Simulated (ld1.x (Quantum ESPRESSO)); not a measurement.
# Pseudopotential generation for thulium: TM, LDA (PZ)

Do these settings give a usable potential? It is generated, then checked for transferability, scattering, ghosts and hardness.

Program: ld1.x (Quantum ESPRESSO) 7.5. Reference atom: LDA (PZ), scalar-relativistic, spherical and spin-unpolarised. All values are calculated.

2 further runs of the same task are left out: 2 that didn't finish.

### Step 1. Settings

The settings as typed:

| Item | Value |
| --- | --- |
| element | thulium (Tm, Z = 69) |
| type | norm-conserving Troullier–Martins (Kleinman–Bylander form) |
| frozen core | [Kr] 4d10 |
| valence charge | 23 |
| reference configuration | 4f13 5s2 5p6 5d0 6s1 6p1 |
| partial waves | 5s (bound): rc 1.30 bohr; 5p (bound): rc 1.90 bohr; 5d (bound, empty): rc 3.70 bohr; 4f (bound): rc 0.90 bohr |
| occupied shells without a wave | 6p, 6s |
| local potential | all-electron potential smoothed inside 1.90 bohr (lloc = -1) |
| core correction | Bessel-smoothed model core inside 0.52 bohr |

The nodes and maxima of the atom's own shells, from an earlier all-electron run, set the scale for the radii.

All-electron outer shells of the reference configuration (LDA (PZ), scalar-relativistic, ld1.x):

```tsv
shell	level (eV)	outermost node (bohr)	outermost maximum (bohr)
4p	-327.22	0.26	0.49
4d	-173.01	0.24	0.50
5s	-55.15	0.59	1.10
5p	-28.65	0.64	1.26
6s	-4.95	1.49	3.17
4f	-4.88	–	0.49
5d	-2.07	0.72	2.05
6p	-1.86	1.83	4.50
```

### Step 2. The generation run

Tm.in

```
 &input
   title='Tm', zed=69., rel=1, dft='PZ', iswitch=3,
   config='[Xe] 4f13 5d0 6s1 6p1',
   nld=4, rlderiv=4.00, eminld=-6.0, emaxld=5.0, deld=0.02
 /
 &inputp
   pseudotype=2, tm=.true., lloc=-1, rcloc=1.90,
   nlcc=.true., new_core_ps=.true., rcore=0.52,
   file_pseudopw='Tm.UPF', file_wfcaegen='ae.wfc', file_wfcncgen='nc.wfc', file_beta='beta', file_chi='chi'
 /
4
5S  1  0   2.00   0.00  1.30  1.30  0.0
5P  2  1   6.00   0.00  1.90  1.90  0.0
5D  3  2   0.00   0.00  3.70  3.70  0.0
4F  4  3  13.00   0.00  0.90  0.90  0.0
 &test
   configts(1)='4f13 5s2 5p6 5d0 6s1 6p1'
 /
```

Run with:

```console
$ ld1.x < Tm.in > Tm.out
```

The output, Tm.out (without the banner and most projector matrices):

```text
     Program LD1 v.7.5
     --------------------------- All-electron run ----------------------------

     Tm
     scalar relativistic calculation

     atomic number is 69.00
     dft =PZ   lsd =0 sic =0 latt =0  beta=0.20 tr2=1.0E-14
     Exchange-correlation= PZ
                           (   1   1   0   0   0   0   0)
     mesh =1269 r(mesh) = 101.07810 a.u. xmin = -7.00 dx = 0.01250
     1 Ry =  13.60569312 eV, c = 137.03599908

     n l     nl                  e(Ry)          e(Ha)          e(eV)
     1 0     1S 1( 2.00)     -4354.1102     -2177.0551    -59240.6867
     2 0     2S 1( 2.00)      -734.7825      -367.3913     -9997.2257
     2 1     2P 1( 6.00)      -649.0220      -324.5110     -8830.3945
     3 0     3S 1( 2.00)      -165.1851       -82.5925     -2247.4573
     3 1     3P 1( 6.00)      -139.2198       -69.6099     -1894.1814
     4 0     4S 1( 2.00)       -32.5863       -16.2931      -443.3588
     4 1     4P 1( 6.00)       -24.0502       -12.0251      -327.2200
     3 2     3D 1(10.00)      -107.1084       -53.5542     -1457.2845
     5 0     5S 1( 2.00)        -4.0537        -2.0268       -55.1529
     5 1     5P 1( 6.00)        -2.1056        -1.0528       -28.6484
     4 2     4D 1(10.00)       -12.7160        -6.3580      -173.0098
     4 3     4F 1(13.00)        -0.3585        -0.1793        -4.8780
     5 2     5D 1( 0.00)        -0.1518        -0.0759        -2.0658
     6 0     6S 1( 1.00)        -0.3638        -0.1819        -4.9497
     6 1     6P 1( 1.00)        -0.1366        -0.0683        -1.8582

     final scf error:  2.0E-15 reached in  35 iterations

     Etot =  -27117.840492 Ry,  -13558.920246 Ha, -368957.015896 eV

     Ekin =   29472.039175 Ry,   14736.019587 Ha,  400987.520717 eV
     Encl =  -66664.220656 Ry,  -33332.110328 Ha, -907012.928534 eV
     Eh   =   10627.634465 Ry,    5313.817232 Ha,  144596.333153 eV
     Exc  =    -553.293475 Ry,    -276.646738 Ha,   -7527.941233 eV

     normalization and overlap integrals

     s(1S/1S) =  1.000000  <r> =   0.0200  <r2> =    0.0005  r(max) =   0.0126
     s(2S/2S) =  1.000000  <r> =   0.0849  <r2> =    0.0085  r(max) =   0.0718
     s(2P/2P) =  1.000000  <r> =   0.0754  <r2> =    0.0069  r(max) =   0.0588
     s(3S/3S) =  1.000000  <r> =   0.2212  <r2> =    0.0559  r(max) =   0.2026
     s(3P/3P) =  1.000000  <r> =   0.2205  <r2> =    0.0563  r(max) =   0.2001
     s(4S/4S) =  1.000000  <r> =   0.4981  <r2> =    0.2802  r(max) =   0.4623
     s(4P/4P) =  1.000000  <r> =   0.5288  <r2> =    0.3183  r(max) =   0.4860
     s(3D/3D) =  1.000000  <r> =   0.1999  <r2> =    0.0469  r(max) =   0.1638
     s(5S/5S) =  1.000000  <r> =   1.2295  <r2> =    1.7054  r(max) =   1.0952
     s(5P/5P) =  1.000000  <r> =   1.4723  <r2> =    2.4769  r(max) =   1.2566
     s(4D/4D) =  1.000000  <r> =   0.5719  <r2> =    0.3801  r(max) =   0.4983
     s(4F/4F) =  1.000000  <r> =   0.8077  <r2> =    0.9128  r(max) =   0.4921
     s(5D/5D) =  1.000000  <r> =   3.1982  <r2> =   13.0853  r(max) =   2.0460
     s(6S/6S) =  1.000000  <r> =   3.8016  <r2> =   16.4885  r(max) =   3.1689
     s(6P/6P) =  1.000000  <r> =   5.4774  <r2> =   34.5146  r(max) =   4.4969

     ------------------------ End of All-electron run ------------------------

     --------------------- Generating NC pseudopotential ---------------------

      Generating local potential from pseudized AE potential:
      Matching radius rcloc =   1.9000

      Local pseudo, rcloc= 1.898 Estimated cut-off energy=     6.87 Ry

      Computing core charge for nlcc:

       r > 0.52 : true rho core
      Core charge pseudized with two Bessel functions
      Integrated core pseudo-charge :  24.83

      Wfc   5S  rcut= 1.305  Using Troullier-Martins method

      Wfc   5P  rcut= 1.898  Using Troullier-Martins method

      Wfc   5D  rcut= 3.728  Using Troullier-Martins method

      Wfc   4F  rcut= 0.897  Using Troullier-Martins method

     ------------------- End of pseudopotential generation -------------------

     [... the all-electron block is printed once more ...]


     Computing logarithmic derivative in   3.99348
     Computing logarithmic derivative in   3.99348
     Computing the partial wave expansion
     R is outside the sphere for l=    0 j= 0.00
     R is outside the sphere for l=    1 j= 0.00
     R is outside the sphere for l=    2 j= 0.00
     R is outside the sphere for l=    3 j= 0.00

     ---------------------- Testing the pseudopotential ----------------------

     Tm
     scalar relativistic calculation

     atomic number is 69.00   valence charge is 23.00
     dft =PZ   lsd =0 sic =0 latt =0  beta=0.20 tr2=1.0E-14
     mesh =1269 r(mesh) = 101.07810 xmin = -7.00 dx = 0.01250

     n l     nl             e AE (Ry)        e PS (Ry)    De AE-PS (Ry)
     4 3     4F   1(13.00)       -0.35853       -0.35840       -0.00012
     1 0     5S   1( 2.00)       -4.05366       -4.05371        0.00005
     2 1     5P   1( 6.00)       -2.10562       -2.10563        0.00001
     3 2     5D   1( 0.00)       -0.15183       -0.15183        0.00000
     2 0     6S   1( 1.00)       -0.36380       -0.35281       -0.01099  !
     3 1     6P   1( 1.00)       -0.13657       -0.13590       -0.00067

     eps = 1.3E-15  iter = 18

     Etot =  -27117.840492 Ry,  -13558.920246 Ha, -368957.015896 eV
     Etotps =  -519.342358 Ry,    -259.671179 Ha,   -7066.012754 eV

     Ekin =     566.649376 Ry,     283.324688 Ha,    7709.657514 eV
     Encl =    -930.161133 Ry,    -465.080567 Ha,  -12655.486933 eV
     Ehrt =     415.853142 Ry,     207.926571 Ha,    5657.970230 eV
     Ecxc =    -144.619970 Ry,     -72.309985 Ha,   -1967.654930 eV
     (Ecc =     -84.117904 Ry,     -42.058952 Ha,   -1144.482389 eV)
     Epseu=    -427.063773 Ry,    -213.531886 Ha,   -5810.498635 eV

     ---------------------- End of pseudopotential test ----------------------
```

Wall time 3.5 s (1 thread, shared host). This counts the later configuration tests of the new file too.

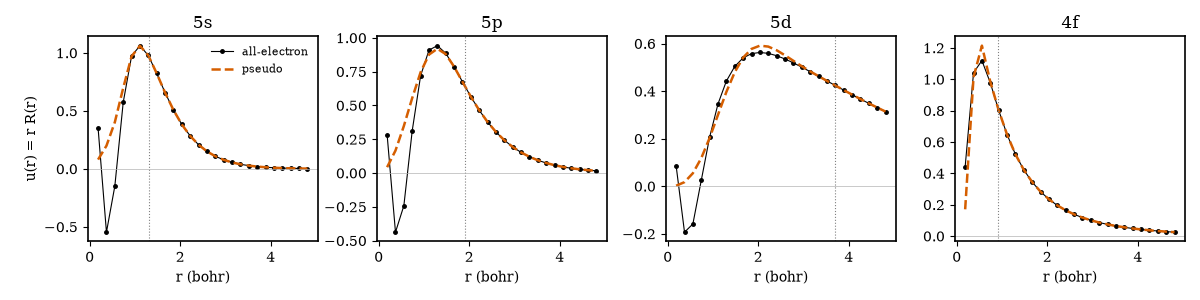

All-electron and pseudo partial waves (5s, 5p, 5d, 4f), with the matching radii dotted. The curves join 26 sampled radii, too few to resolve the innermost nodes.

(Part 1 of 2 ends here.)
